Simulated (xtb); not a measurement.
**C$_{2}$H$_{6}$GeO$_{2}$: frequency calculation (part 1 of 2)**

C$_{2}$H$_{6}$GeO$_{2}$, SMILES C[O][Ge][O]C, computed with GFN2-xTB (xtb 6.7.1).

The geometry was optimised with GFN2-xTB.

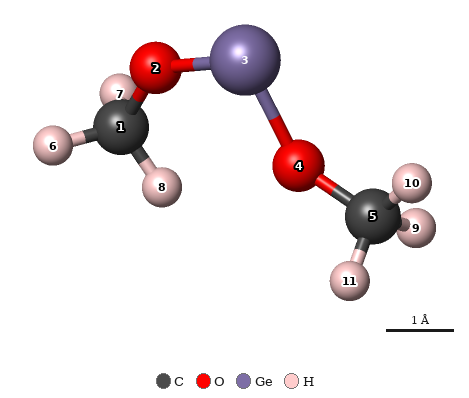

The structure as given in the input (ball-and-stick view, seen at a tilt; atoms are numbered from 1 in the order of the input). Sticks mark near contacts.

Input file (start.xyz):
```
11

C     -0.63444     0.31072     2.14256
O      0.66124    -0.13344     1.81752
Ge     1.62876    -0.52218     0.40834
O      0.40063    -0.17818    -0.86919
C      0.26798    -0.20221    -2.26708
H     -1.11754    -0.43302     2.78059
H     -0.56267     1.25522     2.68695
H     -1.23372     0.45792     1.24251
H      0.01982     0.80254    -2.61967
H      1.18180    -0.53458    -2.76539
H     -0.54675    -0.87969    -2.53665
```

File .CHRG:
```
0
```

File .UHF:
```
0
```

File input.inp:
```
$hess
   sccacc=1
$end
```

Run as:
```bash
xtb start.xyz --hess -I input.inp | tee run.log
```

Log:
```
* xtb version 6.7.1
   ID    Z sym.   atoms
    1    6 C      1, 5
    2    8 O      2, 4
    3   32 Ge     3
    4    1 H      6-11

           -------------------------------------------------
          |                Calculation Setup                |
           -------------------------------------------------

          program call               : xtb start.xyz --hess -I input.inp
          coordinate file            : start.xyz
          omp threads                :                     1

           -------------------------------------------------
          |                 G F N 2 - x T B                 |
           -------------------------------------------------

      * Hamiltonian:
        H0-scaling (s, p, d)           1.850000    2.230000    2.230000
        zeta-weighting                 0.500000
      * Dispersion:
        s8                             2.700000
        a1                             0.520000
        a2                             5.000000
        s9                             5.000000
      * Repulsion:
        kExp                           1.500000    1.000000
        rExp                           1.000000
      * Coulomb:
        alpha                          2.000000
        third order                    shell-resolved
        anisotropic                    true
        a3                             3.000000
        a5                             4.000000
        cn-shift                       1.200000
        cn-exp                         4.000000
        max-rad                        5.000000

          ...................................................
          :                      SETUP                      :
          :.................................................:
          :  # basis functions                  32          :
          :  # atomic orbitals                  31          :
          :  # shells                           17          :
          :  # electrons                        30          :
          :  max. iterations                   250          :
          :  Hamiltonian                  GFN2-xTB          :
          :  restarted?                      false          :
          :  GBSA solvation                  false          :
          :  PC potential                    false          :
          :  electronic temp.          300.0000000     K    :
          :  accuracy                    1.0000000          :
          :  -> integral cutoff          0.2500000E+02      :
          :  -> integral neglect         0.1000000E-07      :
          :  -> SCF convergence          0.1000000E-05 Eh   :
          :  -> wf. convergence          0.1000000E-03 e    :
          :  Broyden damping             0.4000000          :
          :  net charge                          0          :
          :  unpaired electrons                  0          :
          ...................................................

 iter      E             dE          RMSdq      gap      omega  full diag
   1    -17.2090936 -0.172091E+02  0.958E+00    2.47       0.0  T
   2    -17.4313732 -0.222280E+00  0.778E+00    5.86       1.0  T
   3    -17.5872504 -0.155877E+00  0.346E+00    4.99       1.0  T
   4    -17.4821002  0.105150E+00  0.480E+00    3.57       1.0  T
   5    -17.5917769 -0.109677E+00  0.860E-01    5.03       1.0  T
   6    -17.5953309 -0.355396E-02  0.414E-01    4.90       1.0  T
   7    -17.5968063 -0.147538E-02  0.118E-01    4.79       1.0  T
   8    -17.5969488 -0.142539E-03  0.551E-02    4.77       1.0  T
   9    -17.5969816 -0.328537E-04  0.301E-02    4.75       1.0  T
  10    -17.5969918 -0.102005E-04  0.110E-02    4.74       2.7  T
  11    -17.5969933 -0.146674E-05  0.252E-03    4.74      12.0  T
  12    -17.5969934 -0.657652E-07  0.634E-04    4.74      47.5  T
  13    -17.5969934 -0.305911E-08  0.319E-04    4.74      94.5  T

   *** convergence criteria satisfied after 13 iterations ***

         #    Occupation            Energy/Eh            Energy/eV
      -------------------------------------------------------------
         1        2.0000           -0.6865742             -18.6826
       ...           ...                  ...                  ...
         9        2.0000           -0.5143421             -13.9960
        10        2.0000           -0.5048391             -13.7374
        11        2.0000           -0.4792098             -13.0400
        12        2.0000           -0.4239449             -11.5361
        13        2.0000           -0.4149841             -11.2923
        14        2.0000           -0.4074477             -11.0872
        15        2.0000           -0.3988526             -10.8533 (HOMO)
        16                         -0.2247108              -6.1147 (LUMO)
        17                         -0.1388994              -3.7796
        18                         -0.1085886              -2.9548
        19                          0.0398464               1.0843
        20                          0.0510305               1.3886
       ...                                ...                  ...
        31                          0.7142297              19.4352
      -------------------------------------------------------------
                  HL-Gap            0.1741417 Eh            4.7386 eV
             Fermi-level           -0.3117817 Eh           -8.4840 eV

 SCC (total)                   0 d,  0 h,  0 min,  0.007 sec
 SCC setup                      ...        0 min,  0.000 sec (  1.838%)
 Dispersion                     ...        0 min,  0.000 sec (  0.697%)
 classical contributions        ...        0 min,  0.000 sec (  0.239%)
 integral evaluation            ...        0 min,  0.001 sec ( 13.368%)
 iterations                     ...        0 min,  0.003 sec ( 48.444%)
 molecular gradient             ...        0 min,  0.002 sec ( 33.404%)
 printout                       ...        0 min,  0.000 sec (  1.885%)

         :::::::::::::::::::::::::::::::::::::::::::::::::::::
         ::                     SUMMARY                     ::
         :::::::::::::::::::::::::::::::::::::::::::::::::::::
         :: total energy             -17.476089641437 Eh    ::
         :: gradient norm              0.000039705234 Eh/a0 ::
         :: HOMO-LUMO gap              4.738637611481 eV    ::
         ::.................................................::
         :: SCC energy               -17.596988355266 Eh    ::
         :: -> isotropic ES            0.024798884647 Eh    ::
         :: -> anisotropic ES          0.002959808047 Eh    ::
         :: -> anisotropic XC          0.002725627923 Eh    ::
         :: -> dispersion             -0.005690508114 Eh    ::
         :: repulsion energy           0.120898713829 Eh    ::
         :: add. restraining           0.000000000000 Eh    ::
         :: total charge              -0.000000000000 e     ::
         :::::::::::::::::::::::::::::::::::::::::::::::::::::

           -------------------------------------------------
          |                Numerical Hessian                |
           -------------------------------------------------
step length          :   0.00500
SCC accuracy         :   1.00000
Hessian scale factor :   1.00000
frozen atoms in %    :   0.00000    0
RMS gradient         :   0.00004
estimated CPU  time      0.00 min

writing file <hessian>.

 projected vibrational frequencies (cm⁻¹)
eigval :       -0.00    -0.00    -0.00    -0.00     0.00     0.00
eigval :       57.33    76.87    89.67   114.68   130.93   171.73
eigval :      279.63   394.93   453.43  1060.81  1089.16  1125.25
eigval :     1127.71  1133.98  1136.00  1397.48  1412.54  1474.99
eigval :     1475.97  1481.21  1485.53  2934.39  2938.07  2946.31
eigval :     2951.61  2952.65  2962.67
           -------------------------------------------------
          |                Property Printout                |
           -------------------------------------------------

    * Orbital Energies and Occupations

         #    Occupation            Energy/Eh            Energy/eV
      -------------------------------------------------------------
         1        2.0000           -0.6865771             -18.6827
       ...           ...                  ...                  ...
         3        2.0000           -0.6432824             -17.5046
         4        2.0000           -0.6028914             -16.4055
         5        2.0000           -0.5741552             -15.6236
         6        2.0000           -0.5253000             -14.2941
         7        2.0000           -0.5205518             -14.1649
         8        2.0000           -0.5197357             -14.1427
         9        2.0000           -0.5143406             -13.9959
        10        2.0000           -0.5048373             -13.7373
        11        2.0000           -0.4792108             -13.0400
        12        2.0000           -0.4239440             -11.5361
        13        2.0000           -0.4149828             -11.2923
        14        2.0000           -0.4074460             -11.0872
        15        2.0000           -0.3988526             -10.8533 (HOMO)
        16                         -0.2247165              -6.1148 (LUMO)
        17                         -0.1389047              -3.7798
        18                         -0.1085942              -2.9550
        19                          0.0398389               1.0841
        20                          0.0510276               1.3885
        21                          0.0547668               1.4903
        22                          0.1022656               2.7828
        23                          0.1491710               4.0591
        24                          0.1549462               4.2163
        25                          0.1974612               5.3732
        26                          0.2044724               5.5640
       ...                                ...                  ...
        31                          0.7142232              19.4350
      -------------------------------------------------------------
                  HL-Gap            0.1741361 Eh            4.7385 eV
             Fermi-level           -0.3117845 Eh           -8.4841 eV

     #   Z          covCN         q      C6AA      α(0)
     1   6 C        3.634     0.044    20.208     6.469
     2   8 O        1.630    -0.370    20.298     6.081
     3  32 Ge       1.574     0.421   247.515    32.953
     4   8 O        1.626    -0.389    20.657     6.135
     5   6 C        3.629     0.049    20.145     6.463
     6   1 H        0.924     0.043     2.414     2.430
     7   1 H        0.924     0.043     2.414     2.430
     8   1 H        0.924     0.050     2.323     2.383
     9   1 H        0.924     0.041     2.437     2.441
    10   1 H        0.924     0.028     2.620     2.531
    11   1 H        0.924     0.041     2.436     2.441

 Mol. C6AA /au·bohr⁶  :       1806.026216
 Mol. C8AA /au·bohr⁸  :      71981.750310
 Mol. α(0) /au        :         72.758016
```

Timing: the xtb run behind this (11 atoms in its input) took 0.34 s of wall time on one thread of Intel Xeon at 2.7 GHz. The host was shared with other jobs.
